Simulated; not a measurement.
# Amorphous silicon: a cell of the computed structure

Amorphous silicon at 2.36 g/cm³. 80 atoms were melted at 2500 K with the modified Tersoff potential of Kumagai and co-workers (2007) and cooled to 300 K at 10 K/ps, then annealed at 800 K for 20 ps. After that the atoms were relaxed with PBE in the fixed cell. The density was set from the start. At this density PBE finds a pressure of 2.3 GPa: the cell would rather grow. The frame is the periodic cell.

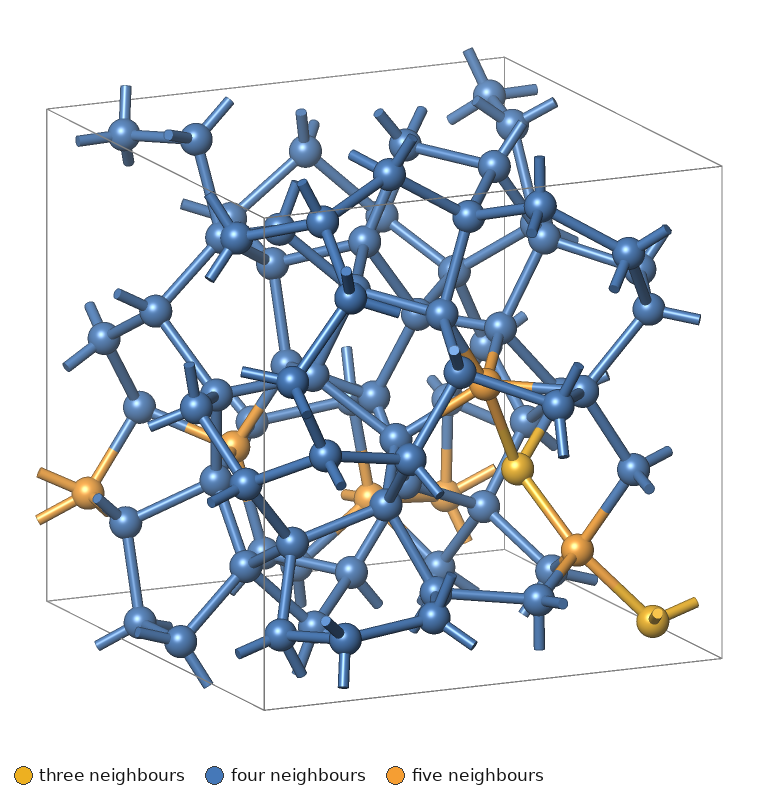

90 % of the atoms have four neighbours, 8 % five and 2 % three. Sticks that end in the air lead to the next copy of the cell.

Measured cost: 3.5 min on 4 threads of Intel Xeon at 2.50GHz (Skylake/Cascade Lake), shared host (relaxation of atoms, PBE, Si, 80 atoms, k-mesh 1×1×1, cutoff 420 eV).
